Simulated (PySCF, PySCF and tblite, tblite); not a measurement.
# C₁₃H₁₆O₂: conformers and averaged spectra

Which conformers does C₁₃H₁₆O₂ (`O=C(OC1CCCCC1)c1ccccc1`) populate, and what do their averaged NMR parameters look like?

Programs: PySCF 2.14.0 with density-fitted response routines of our own, and tblite 0.8.0. All values are computed, except where a source is named. Atoms count from 0 throughout.

### Step 1. The molecule as given

31 atoms, charge 0, multiplicity 1; geometry from: MMFF94s geometry.

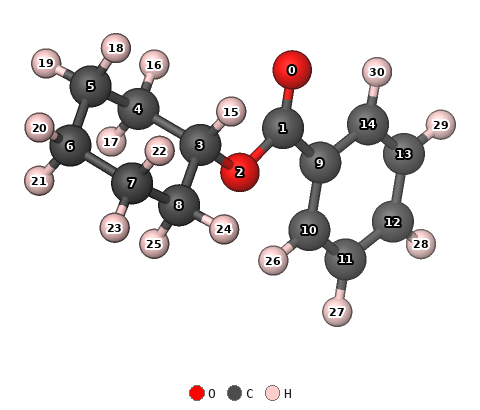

The starting geometry (oxygen red, carbon dark grey, hydrogen pink), atoms numbered.

### Step 2. GFN2-xTB relaxation, conformer 1

Job settings and geometry (Å):

```
{"job": {"xc": "GFN2-xTB", "basis": "xTB", "kind": "relax"}, "charge": 0, "multiplicity": 1}
O      0.706000     1.950600    -0.828300
C      1.031700     0.937300    -0.259600
O      0.214500     0.028200     0.333800
C     -1.202800     0.328700     0.235200
C     -1.751000    -0.164000    -1.095200
C     -3.272300    -0.025400    -1.178300
C     -3.952500    -0.732500    -0.015900
C     -3.401000    -0.264400     1.338800
C     -1.885100    -0.410500     1.402400
C      2.451100     0.509700    -0.088000
C      2.818500    -0.668300     0.573000
C      4.165400    -1.018800     0.695200
C      5.150300    -0.192500     0.158700
C      4.803300     0.977700    -0.519000
C      3.450100     1.339600    -0.635100
H     -1.377700     1.400400     0.373500
H     -1.287400     0.403400    -1.919300
H     -1.462700    -1.214800    -1.263200
H     -3.538200     1.041500    -1.158300
H     -3.624700    -0.434900    -2.118000
H     -5.036600    -0.549200    -0.050600
H     -3.806300    -1.815600    -0.108100
H     -3.679700     0.786900     1.510900
H     -3.873500    -0.858800     2.139900
H     -1.517800    -0.010500     2.359300
H     -1.621000    -1.470500     1.395000
H      2.071000    -1.317700     1.007500
H      4.448800    -1.928500     1.215500
H      6.205100    -0.466900     0.240800
H      5.570400     1.620000    -0.933700
H      3.192100     2.249400    -1.158400
```

Run with:

```bash
> OMP_NUM_THREADS=1 python ens_run.py task.json out
```

One launch serves the whole session.

Output:

```text
step      E/eV     max force
  0   -1201.43382    1.596
  1   -1201.51759    0.726
  2   -1201.54036    0.471
  3   -1201.54937    0.326
  4   -1201.55430    0.197
  5   -1201.55796    0.141
  6   -1201.56163    0.120
  7   -1201.56381    0.102
  8   -1201.56557    0.075
  9   -1201.56694    0.081
 10   -1201.56819    0.077
 11   -1201.56928    0.085
 12   -1201.57035    0.064
 13   -1201.57155    0.082
 14   -1201.57280    0.079
 15   -1201.57379    0.053
 16   -1201.57439    0.047
 17   -1201.57481    0.042
 18   -1201.57523    0.047
 19   -1201.57564    0.043
 20   -1201.57596    0.031
 21   -1201.57596    0.031
 22   -1201.57609    0.025
 23   -1201.57635    0.027
 24   -1201.57641    0.024
 25   -1201.57654    0.024
 26   -1201.57664    0.023
 27   -1201.57676    0.027
 28   -1201.57687    0.030
 29   -1201.57697    0.018
 30   -1201.57704    0.017
 31   -1201.57709    0.016
 32   -1201.57714    0.015
 33   -1201.57719    0.011
 34   -1201.57723    0.013
 35   -1201.57727    0.016
 36   -1201.57731    0.012
 37   -1201.57734    0.011
 38   -1201.57737    0.012
 39   -1201.57741    0.013
 40   -1201.57746    0.016
 41   -1201.57750    0.014
 42   -1201.57753    0.010
 43   -1201.57755    0.009
 44   -1201.57756    0.007
 45   -1201.57758    0.009
 46   -1201.57759    0.010
 47   -1201.57761    0.010
 48   -1201.57764    0.013
 49   -1201.57768    0.012
 50   -1201.57771    0.011
 51   -1201.57774    0.013
 52   -1201.57778    0.014
 53   -1201.57782    0.014
 54   -1201.57787    0.012
 55   -1201.57791    0.014
 56   -1201.57795    0.014
 57   -1201.57799    0.012
 58   -1201.57805    0.016
 59   -1201.57810    0.015
 60   -1201.57815    0.013
 61   -1201.57819    0.014
 62   -1201.57823    0.012
 63   -1201.57827    0.012
 64   -1201.57830    0.011
 65   -1201.57834    0.013
 66   -1201.57838    0.013
 67   -1201.57841    0.010
 68   -1201.57842    0.006
 69   -1201.57843    0.006
 70   -1201.57844    0.006
 71   -1201.57845    0.005
 72   -1201.57846    0.005
 73   -1201.57846    0.005
 74   -1201.57847    0.005
 75   -1201.57847    0.005
 76   -1201.57847    0.003
```

Gain 0.145 eV; displacement 0.06 Å root mean square.

### Step 3. GFN2-xTB relaxation, conformer 2

Job settings and geometry (Å):

```
{"job": {"xc": "GFN2-xTB", "basis": "xTB", "kind": "relax"}, "charge": 0, "multiplicity": 1}
O     -0.991800    -1.996200     1.331900
C     -0.985600    -1.103100     0.483300
O      0.130800    -0.631500    -0.130300
C      1.379900    -1.212000     0.237600
C      2.352100    -1.024100    -0.914200
C      2.694800     0.449300    -1.148500
C      3.222000     1.108500     0.125500
C      2.258900     0.929000     1.298300
C      1.917300    -0.552500     1.519500
C     -2.203300    -0.398100     0.022200
C     -2.150700     0.630200    -0.934800
C     -3.326100     1.264300    -1.341700
C     -4.555700     0.881900    -0.798000
C     -4.605400    -0.142200     0.135700
C     -3.441200    -0.770300     0.553100
H      1.248100    -2.295500     0.421500
H      3.275800    -1.581300    -0.723600
H      1.911300    -1.427100    -1.842900
H      3.453300     0.535900    -1.930800
H      1.817100     0.991400    -1.491100
H      4.189000     0.674300     0.396600
H      3.389400     2.176200    -0.046000
H      2.699700     1.349400     2.219100
H      1.327500     1.483500     1.097200
H      2.811800    -1.074800     1.861400
H      1.162400    -0.617400     2.329300
H     -1.199500     0.954200    -1.362100
H     -3.279300     2.066200    -2.077300
H     -5.462100     1.377400    -1.130500
H     -5.564900    -0.441900     0.563400
H     -3.488000    -1.574300     1.290800
```

Output:

```text
step      E/eV     max force
  0   -1201.43731    1.908
  1   -1201.48877    1.921
  2   -1201.51762    0.270
  3   -1201.52591    0.202
  4   -1201.53151    0.168
  5   -1201.53391    0.139
  6   -1201.53745    0.118
  7   -1201.53942    0.105
  8   -1201.54158    0.101
  9   -1201.54352    0.092
 10   -1201.54520    0.091
 11   -1201.54639    0.082
 12   -1201.54750    0.063
 13   -1201.54878    0.079
 14   -1201.55007    0.081
 15   -1201.55100    0.076
 16   -1201.55154    0.055
 17   -1201.55195    0.044
 18   -1201.55234    0.047
 19   -1201.55268    0.039
 20   -1201.55268    0.039
 21   -1201.55283    0.031
 22   -1201.55309    0.049
 23   -1201.55320    0.032
 24   -1201.55340    0.059
 25   -1201.55361    0.055
 26   -1201.55376    0.037
 27   -1201.55393    0.033
 28   -1201.55406    0.033
 29   -1201.55415    0.025
 30   -1201.55422    0.016
 31   -1201.55427    0.016
 32   -1201.55432    0.020
 33   -1201.55436    0.016
 34   -1201.55440    0.011
 35   -1201.55443    0.011
 36   -1201.55445    0.017
 37   -1201.55448    0.016
 38   -1201.55451    0.013
 39   -1201.55454    0.015
 40   -1201.55457    0.012
 41   -1201.55459    0.009
 42   -1201.55460    0.005
 43   -1201.55460    0.004
```

Relaxing gained 0.117 eV and moved the atoms by 0.05 Å on average (rms).

### Step 4. GFN2-xTB relaxation, conformer 3

Job settings and geometry (Å):

```
{"job": {"xc": "GFN2-xTB", "basis": "xTB", "kind": "relax"}, "charge": 0, "multiplicity": 1}
O     -0.179900     1.645200    -0.107200
C     -0.845800     0.622100    -0.090800
O     -0.347500    -0.646400     0.024900
C      1.065700    -0.859500     0.105900
C      1.816100    -0.438800    -1.142500
C      3.304600    -0.738400    -1.039600
C      3.912900    -0.130100     0.225800
C      3.174900    -0.581900     1.488500
C      1.680000    -0.287800     1.395400
C     -2.332000     0.593200    -0.158400
C     -3.006100     1.816300    -0.275500
C     -4.400600     1.847200    -0.352000
C     -5.129200     0.662800    -0.313000
C     -4.457100    -0.561200    -0.215500
C     -3.070000    -0.588200    -0.130700
H      1.157900    -1.957700     0.197400
H      1.394900    -0.944500    -2.019800
H      1.682500     0.628100    -1.338700
H      3.462800    -1.820700    -1.025200
H      3.837100    -0.345000    -1.911100
H      4.964500    -0.410900     0.309900
H      3.878500     0.963900     0.163500
H      3.321100    -1.656900     1.637500
H      3.586200    -0.097100     2.363500
H      1.155300    -0.686000     2.272800
H      1.519000     0.798600     1.444100
H     -2.443100     2.756200    -0.298000
H     -4.913900     2.804300    -0.435800
H     -6.208000     0.688000    -0.386800
H     -5.028100    -1.485800    -0.181700
H     -2.564800    -1.559500    -0.047400
```

Output:

```text
step      E/eV     max force
  0   -1201.40663    1.310
  1   -1201.46852    1.076
  2   -1201.48751    0.466
  3   -1201.50117    0.280
  4   -1201.50970    0.149
  5   -1201.51327    0.162
  6   -1201.51821    0.116
  7   -1201.52138    0.121
  8   -1201.52457    0.130
  9   -1201.52758    0.137
 10   -1201.53077    0.148
 11   -1201.53385    0.142
 12   -1201.53680    0.121
 13   -1201.53947    0.156
 14   -1201.54159    0.127
 15   -1201.54291    0.066
 16   -1201.54364    0.051
 17   -1201.54414    0.052
 18   -1201.54459    0.040
 19   -1201.54459    0.040
 20   -1201.54479    0.034
 21   -1201.54510    0.061
 22   -1201.54524    0.061
 23   -1201.54548    0.070
 24   -1201.54588    0.045
 25   -1201.54606    0.026
 26   -1201.54624    0.027
 27   -1201.54636    0.031
 28   -1201.54646    0.021
 29   -1201.54654    0.015
 30   -1201.54660    0.017
 31   -1201.54664    0.015
 32   -1201.54670    0.015
 33   -1201.54675    0.016
 34   -1201.54680    0.014
 35   -1201.54685    0.015
 36   -1201.54691    0.016
 37   -1201.54696    0.015
 38   -1201.54700    0.013
 39   -1201.54704    0.012
 40   -1201.54706    0.013
 41   -1201.54709    0.012
 42   -1201.54711    0.010
 43   -1201.54713    0.010
 44   -1201.54716    0.013
 45   -1201.54719    0.011
 46   -1201.54720    0.007
 47   -1201.54721    0.006
 48   -1201.54722    0.008
 49   -1201.54724    0.011
 50   -1201.54726    0.009
 51   -1201.54727    0.007
 52   -1201.54728    0.006
 53   -1201.54729    0.010
 54   -1201.54730    0.011
 55   -1201.54731    0.008
 56   -1201.54732    0.006
 57   -1201.54734    0.007
 58   -1201.54735    0.007
 59   -1201.54736    0.006
 60   -1201.54737    0.005
 61   -1201.54737    0.005
 62   -1201.54738    0.005
 63   -1201.54738    0.004
 64   -1201.54739    0.004
```

Relaxing gained 0.141 eV and moved the atoms by 0.06 Å on average (rms).

### Step 5. Shieldings, conformer 1: KT2/6-31G*

Job settings and geometry (Å):

```
{"job": {"xc": "KT2", "basis": "6-31G*", "kind": "nmr", "pop": true}, "charge": 0, "multiplicity": 1}
O      0.673682     1.909071    -0.758213
C      1.037123     0.890365    -0.219100
O      0.202971    -0.004929     0.318497
C     -1.201113     0.271074     0.232010
C     -1.753150    -0.210647    -1.109136
C     -3.261885     0.005244    -1.165709
C     -3.950700    -0.712931    -0.009302
C     -3.395808    -0.223921     1.325127
C     -1.887497    -0.444033     1.390524
C      2.461177     0.496057    -0.073371
C      2.840248    -0.669109     0.587341
C      4.179960    -0.993335     0.693967
C      5.144622    -0.162885     0.145187
C      4.770858     0.998271    -0.512756
C      3.433710     1.328358    -0.621999
H     -1.340987     1.357145     0.313065
H     -1.260500     0.334679    -1.916192
H     -1.521538    -1.272538    -1.221377
H     -3.474865     1.074731    -1.107624
H     -3.647226    -0.362965    -2.118146
H     -5.027053    -0.536120    -0.050503
H     -3.783587    -1.788583    -0.098745
H     -3.611650     0.840750     1.438925
H     -3.878037    -0.753940     2.148480
H     -1.486947    -0.073651     2.335897
H     -1.662374    -1.510264     1.322993
H      2.082932    -1.309220     1.011974
H      4.475458    -1.897040     1.206531
H      6.189887    -0.421556     0.231109
H      5.523470     1.644219    -0.939863
H      3.116796     2.227191    -1.129010
```

Output:

```text
coarse grid: 26216 points
cycle   1  E = -666.6923888205  dE =  2.207e+00  |g| = 1.135e+00  |ddm| = 5.440e+00
cycle   2  E = -665.8293541242  dE =  8.630e-01  |g| = 2.275e+00  |ddm| = 3.668e+00
cycle   3  E = -666.8848598055  dE = -1.056e+00  |g| = 6.489e-01  |ddm| = 2.941e+00
cycle   4  E = -666.9748317439  dE = -8.997e-02  |g| = 1.637e-01  |ddm| = 7.639e-01
cycle   5  E = -666.9787805167  dE = -3.949e-03  |g| = 8.133e-02  |ddm| = 2.092e-01
cycle   6  E = -666.9802457316  dE = -1.465e-03  |g| = 2.159e-02  |ddm| = 1.029e-01
cycle   7  E = -666.9803503994  dE = -1.047e-04  |g| = 9.489e-03  |ddm| = 3.372e-02
cycle   8  E = -666.9803757232  dE = -2.532e-05  |g| = 2.515e-03  |ddm| = 1.276e-02
cycle   9  E = -666.9803774015  dE = -1.678e-06  |g| = 6.966e-04  |ddm| = 4.009e-03
final grid: 254072 points
cycle  10  E = -666.7099989590  dE = -3.113e-04  |g| = 1.364e-02  |ddm| = 9.464e-02
cycle  11  E = -666.7099490892  dE =  4.987e-05  |g| = 1.951e-02  |ddm| = 3.748e-02
cycle  12  E = -666.7100409315  dE = -9.184e-05  |g| = 5.344e-03  |ddm| = 2.449e-02
cycle  13  E = -666.7100468538  dE = -5.922e-06  |g| = 1.273e-03  |ddm| = 5.902e-03
cycle  14  E = -666.7100471969  dE = -3.431e-07  |g| = 2.779e-04  |ddm| = 1.380e-03
cycle  15  E = -666.7100472130  dE = -1.616e-08  |g| = 1.152e-04  |ddm| = 4.551e-04
cycle  16  E = -666.7100472163  dE = -3.299e-09  |g| = 3.971e-05  |ddm| = 1.618e-04
cycle  17  E = -666.7100472168  dE = -4.104e-10  |g| = 1.159e-05  |ddm| = 5.044e-05
converged SCF energy = -666.7100472168

GIAO shielding tensors (ppm)
atom      isotropic    diamagn.    paramagn.     s11        s22        s33       span
  0 O       -4.958     404.352    -409.309   -223.516   -127.117    335.760    559.276
  1 C       47.713     253.717    -206.004    -26.344     82.812     86.671    113.015
  2 O      129.490     405.032    -275.541     -3.222    182.258    209.435    212.657
  3 C      123.085     241.793    -118.708     91.231    121.100    156.923     65.691
  4 C      160.246     251.327     -91.081    149.118    162.684    168.935     19.817
  5 C      167.189     244.911     -77.722    161.601    164.801    175.166     13.565
  6 C      166.409     244.364     -77.955    162.796    165.955    170.474      7.678
  7 C      166.901     244.612     -77.711    161.991    164.420    174.292     12.301
  8 C      161.036     250.729     -89.693    154.546    160.492    168.070     13.524
  9 C       79.578     253.614    -174.036      3.547     65.780    169.407    165.860
 10 C       81.288     267.251    -185.962     -1.968     61.074    184.759    186.728
 11 C       82.575     255.981    -173.406     -4.342     70.093    181.974    186.316
 12 C       79.151     251.749    -172.598     -9.941     64.145    183.250    193.191
 13 C       82.285     253.627    -171.342     -4.129     68.926    182.058    186.187
 14 C       79.441     260.494    -181.052     -8.814     60.740    186.398    195.212
 15 H       27.014      33.915      -6.901     23.343     27.446     30.253      6.910
 16 H       29.831      33.802      -3.970     24.686     30.637     34.171      9.486
 17 H       30.935      34.548      -3.613     27.461     30.790     34.553      7.092
 18 H       30.627      30.664      -0.037     26.688     29.405     35.788      9.101
 19 H       30.371      29.443       0.928     25.365     28.716     37.032     11.668
 20 H       30.524      27.919       2.605     26.090     28.424     37.059     10.970
 21 H       30.951      29.622       1.329     27.846     28.788     36.218      8.372
 22 H       30.644      30.234       0.410     27.221     28.900     35.810      8.590
 23 H       30.276      28.872       1.404     25.320     28.554     36.953     11.633
 24 H       30.226      33.041      -2.815     25.751     29.638     35.288      9.536
 25 H       30.558      34.164      -3.606     26.799     30.096     34.780      7.981
 26 H       24.539      39.314     -14.775     19.196     24.056     30.364     11.168
 27 H       25.214      28.593      -3.379     21.319     26.006     28.318      6.999
 28 H       25.119      22.050       3.069     21.683     26.040     27.634      5.952
 29 H       25.124      24.195       0.929     21.301     26.242     27.829      6.529
 30 H       24.343      33.413      -9.070     19.772     24.144     29.113      9.340
```

Run time: 1.9 min. Hardware: 1 thread of Arm Neoverse V2, shared host; peak memory 0.98 GiB.

In short: HOMO -6.06 eV, LUMO -1.74 eV; dipole 1.85 D.

The fields below are evaluated on a grid from the run's orbitals.

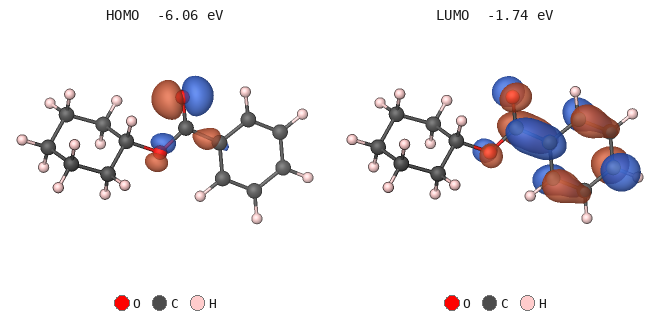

KT2/6-31G* orbitals near the gap, drawn at the value that encloses 70 % of each; the two colours are the two signs.

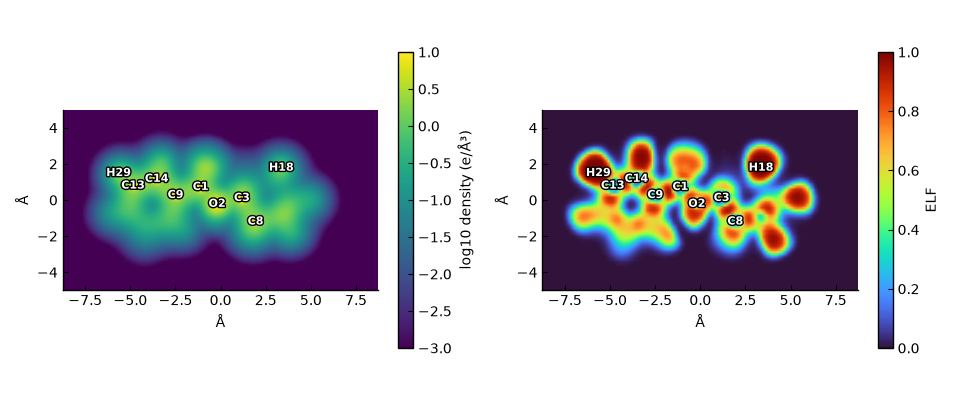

Density (left) and ELF (right) in a plane through or near 9 of the atoms.

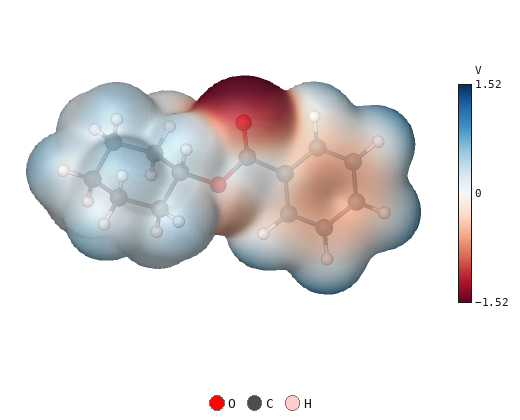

Electrostatic potential on the surface of density 0.002 e/bohr³; red is low, blue high. It runs from -1.52 V near O0 to 0.85 V near H28.

### Step 6. Single-point energy, conformer 1: PBE0/6-31G*

The job, as its differences from that of step 5:

```diff
@@ -1,2 +1,2 @@
-{"job": {"xc": "KT2", "basis": "6-31G*", "kind": "nmr", "pop": true}, "charge": 0, "multiplicity": 1}
+{"job": {"xc": "PBE0", "basis": "6-31G*", "kind": "sp"}, "charge": 0, "multiplicity": 1}
 O      0.673682     1.909071    -0.758213
```

Output:

```text
coarse grid: 26216 points
cycle   1  E = -654.6741728806  dE =  2.652e+00  |g| = 9.509e-01  |ddm| = 5.399e+00
cycle   2  E = -654.3576129328  dE =  3.166e-01  |g| = 1.608e+00  |ddm| = 2.238e+00
cycle   3  E = -654.8448470454  dE = -4.872e-01  |g| = 3.213e-01  |ddm| = 1.580e+00
cycle   4  E = -654.8656285087  dE = -2.078e-02  |g| = 8.705e-02  |ddm| = 3.616e-01
cycle   5  E = -654.8668719460  dE = -1.243e-03  |g| = 3.116e-02  |ddm| = 8.462e-02
cycle   6  E = -654.8670855463  dE = -2.136e-04  |g| = 7.177e-03  |ddm| = 3.461e-02
cycle   7  E = -654.8670968250  dE = -1.128e-05  |g| = 2.421e-03  |ddm| = 9.287e-03
cycle   8  E = -654.8670982629  dE = -1.438e-06  |g| = 7.510e-04  |ddm| = 3.002e-03
final grid: 254072 points
cycle   9  E = -654.7357095285  dE = -6.398e-05  |g| = 1.414e-02  |ddm| = 4.549e-02
cycle  10  E = -654.7356711353  dE =  3.839e-05  |g| = 1.984e-02  |ddm| = 3.196e-02
cycle  11  E = -654.7357562775  dE = -8.514e-05  |g| = 2.403e-03  |ddm| = 1.894e-02
cycle  12  E = -654.7357573226  dE = -1.045e-06  |g| = 8.127e-04  |ddm| = 2.537e-03
cycle  13  E = -654.7357574472  dE = -1.246e-07  |g| = 2.154e-04  |ddm| = 8.791e-04
cycle  14  E = -654.7357574561  dE = -8.933e-09  |g| = 5.581e-05  |ddm| = 2.370e-04
cycle  15  E = -654.7357574568  dE = -6.414e-10  |g| = 1.716e-05  |ddm| = 6.735e-05
converged SCF energy = -654.7357574568
```

It took 31 s on 1 thread of Arm Neoverse V2, shared host; peak memory 0.99 GiB.

In short: HOMO -7.25 eV, LUMO -0.92 eV; dipole 1.91 D.

(Continued in part 2 of 2.)
